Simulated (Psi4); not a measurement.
# C3H7 (methylethyl) at U-revPBE/6-311+G(d,p)

Aim: the energy change on altering one bond length of C3H7 (methylethyl) at U-revPBE/6-311+G**, from 2 runs. 

The calculation is run with Psi4 1.11.

3 further runs of the same task are left out: 3 set aside as unsound or not needed.

**1. The structure to begin with**

C3H7: 10 atoms, total charge 0, spin state doublet. As SMILES, `C[CH]C`. Geometry: relaxed at PBE0-D4/def2-TZVP.

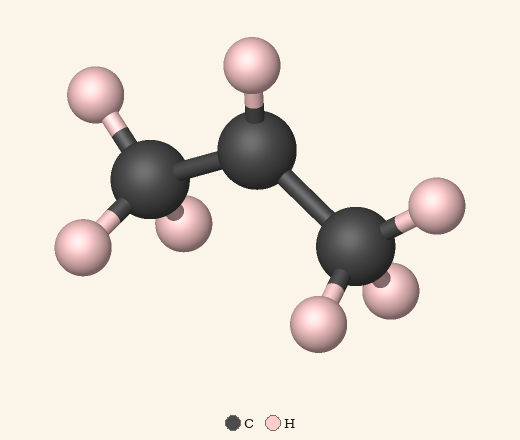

Viewed from a chosen angle; carbon dark grey, hydrogen pink.

**2. Energy and gradient at U-revPBE/6-311+G(d,p)**

input.dat reads:

```
memory 1600 mb

molecule {
  0 2
  C     -0.670800     0.774700    -0.789100
  C      0.422000    -0.150000    -0.409900
  C      0.462500    -0.759500     0.939200
  H     -1.652400     0.364700    -0.523700
  H     -0.672300     0.993600    -1.858600
  H     -0.593400     1.739600    -0.262500
  H      1.301400    -0.211400    -1.041000
  H     -0.510700    -1.180900     1.217600
  H      1.208800    -1.552900     1.010400
  H      0.704900    -0.018000     1.717600
  symmetry c1
}

set {
  basis                6-311+G**
  reference            uks
  puream               true
  e_convergence        1e-09
  d_convergence        1e-08
  scf_type             pk
  dft_radial_points    99
  dft_spherical_points 590
  maxiter              100
}

energy_value, wavefunction = gradient('revpbe', return_wfn=True)
print_variables()
```

On the command line:

```
$ psi4 -n 1 input.dat output.dat
```

output.dat:

```text
[...]
  Running in c1 symmetry.
[...]
  Nuclear repulsion =   75.722075135983431
[...]
  Multiplicity = 2
[...]
  Nalpha       = 13
  Nbeta        = 12
[...]
    Number of basis functions: 108
[...]
   @UKS iter   1:  -117.85530518854679   -6.21572e-02   9.97102e-03 DIIS/ADIIS
[...]
   @UKS iter  13:  -118.47024199355272   -5.54223e-12   9.19529e-09 DIIS
[...]
   @S^2 Observed:                7.537520060E-01
[...]
  @UKS Final Energy:  -118.47024199355272
   => Energetics <=
    Nuclear Repulsion Energy =             75.7220751359834310
    One-Electron Energy =                -307.4487208796624600
    Two-Electron Energy =                 132.1158426727080268
    DFT Exchange-Correlation Energy =     -18.8594389225817238
    Empirical Dispersion Energy =           0.0000000000000000
    VV10 Nonlocal Energy =                  0.0000000000000000
    Total Energy =                       -118.4702419935527189
[...]
 Multipole Moments:
 ------------------------------------------------------------------------------------
     Multipole            Electronic (a.u.)      Nuclear  (a.u.)        Total (a.u.)
 ------------------------------------------------------------------------------------
 L = 1.  Multiply by 2.5417464519 to convert [e a0] to [Debye]
 Dipole X            :          0.5505464           -0.5583694           -0.0078230
 Dipole Y            :         -0.2794506            0.3521359            0.0726852
 Dipole Z            :         -0.6091658            0.6788225            0.0696567
 Magnitude           :                                                    0.1009772
[...]
  -Total Gradient:
     Atom            X                  Y                   Z
    ------   -----------------  -----------------  -----------------
       1        0.001269958173    -0.000807677020     0.001880090791
       2       -0.001462799745     0.001390065308     0.002139858150
       3       -0.000681986625     0.001857168715    -0.001246331206
       4        0.005976400313     0.001745068201    -0.001382502320
       5        0.000320573228    -0.001651589341     0.006042398595
       6        0.000120943155    -0.006107910221    -0.002911233793
       7       -0.005213252234     0.000487117492     0.003855003092
       8        0.005362508248     0.002527122008    -0.002255709997
       9       -0.004288067347     0.004576415859    -0.000906868251
      10       -0.001403875291    -0.004015286246    -0.005214529628
[...]
```

Wall time 57 s (1 thread of Intel Xeon Platinum 8488C (Sapphire Rapids), shared host); peak memory 0.62 GiB.

**3. The distorted shape, same level**

input.dat reads:

```
memory 1600 mb

molecule geom {
  0 2
  C     -1.267827     1.409406    -0.846059
  C     -0.175027     0.484706    -0.466859
  C     -0.134527    -0.124794     0.882241
  H     -2.249427     0.999406    -0.580659
  H     -1.269327     1.628306    -1.915559
  H     -1.190427     2.374306    -0.319459
  H      0.704373     0.423306    -1.097959
  H     -1.107727    -0.546194     1.160641
  H      1.208800    -1.552900     1.010400
  H      0.107873     0.616706     1.660641
  units angstrom
  symmetry c1
}

set reference uks
set puream true
set e_convergence 1e-09
set d_convergence 1e-08
set scf_type pk
set dft_radial_points 99
set dft_spherical_points 590
set maxiter 100

gradient("revpbe/6-311+G**")
```

On the command line:

```
$ psi4 -n 1 input.dat output.dat
```

output.dat:

```text
[...]
  Running in c1 symmetry.
[...]
  Nuclear repulsion =   73.606337203305316
[...]
  Multiplicity = 2
[...]
  Nalpha       = 13
  Nbeta        = 12
[...]
    Number of basis functions: 108
[...]
   @UKS iter   1:  -117.49091512545527    1.42248e-01   1.08502e-02 DIIS/ADIIS
[...]
   @UKS iter  16:  -118.35639773959917   -1.98952e-12   5.32117e-09 DIIS
[...]
   @S^2 Observed:                7.617761163E-01
[...]
  @UKS Final Energy:  -118.35639773959917
   => Energetics <=
    Nuclear Repulsion Energy =             73.6063372033053156
    One-Electron Energy =                -302.9273459133460165
    Two-Electron Energy =                 129.6524295322354874
    DFT Exchange-Correlation Energy =     -18.6878185617939536
    Empirical Dispersion Energy =           0.0000000000000000
    VV10 Nonlocal Energy =                  0.0000000000000000
    Total Energy =                       -118.3563977395991742
[...]
 Multipole Moments:
 ------------------------------------------------------------------------------------
     Multipole            Electronic (a.u.)      Nuclear  (a.u.)        Total (a.u.)
 ------------------------------------------------------------------------------------
 L = 1.  Multiply by 2.5417464519 to convert [e a0] to [Debye]
 Dipole X            :         -0.2731076           -0.0903840           -0.3634916
 Dipole Y            :          0.6595150           -0.1453845            0.5141305
 Dipole Z            :         -0.8600239            0.7234703           -0.1365536
 Magnitude           :                                                    0.6442850
[...]
  -Total Gradient:
     Atom            X                  Y                   Z
    ------   -----------------  -----------------  -----------------
       1        0.006970889720     0.001171426674     0.000714536047
       2       -0.014563771992     0.013368828482    -0.007209763218
       3       -0.021659613511     0.020243345857     0.007457471569
       4        0.006426876337     0.001357936118    -0.001380537256
       5       -0.000394423989    -0.000733390036     0.006104667129
       6       -0.000504299363    -0.004881599257    -0.002702900327
       7       -0.005724979393    -0.002392250927     0.002540004885
       8        0.000799530106     0.010391195060    -0.002466571277
       9        0.044256639265    -0.046276462360     0.002607667330
      10       -0.015607385423     0.007751009867    -0.005664596942
[...]
```

Run time: 63 s. Hardware: 1 thread of Intel Xeon Platinum 8488C (Sapphire Rapids), shared host; peak memory 0.61 GiB.

**4. What came out**

Level: U-revPBE/6-311+G**.

```
                                                         quantity          value
                                        first shape: total energy  -118.47024 Eh
                                       first shape: dipole moment         0.26 D
                  first shape: HOMO energy (highest over α and β)       -4.02 eV
                   first shape: LUMO energy (lowest over α and β)       -1.93 eV
                                                first shape: ⟨S²⟩          0.754
                            first shape: largest force on an atom     0.348 eV/Å
                                    distorted shape: total energy  -118.35640 Eh
                                   distorted shape: dipole moment         1.64 D
              distorted shape: HOMO energy (highest over α and β)       -4.39 eV
               distorted shape: LUMO energy (lowest over α and β)       -2.72 eV
                                            distorted shape: ⟨S²⟩          0.762
                        distorted shape: largest force on an atom     3.295 eV/Å
energy change with the C3–H9 bond stretched from 1.092 to 1.965 Å       3.098 eV
```

In words: With the C3–H9 bond stretched from 1.092 to 1.965 Å the energy rises by 3.10 eV (299 kJ/mol). The first shape isn't relaxed at this level, so the change isn't measured from a minimum. The largest force (first shape) is 0.35 eV/Å: the shape isn't a stationary point for this species at this level.
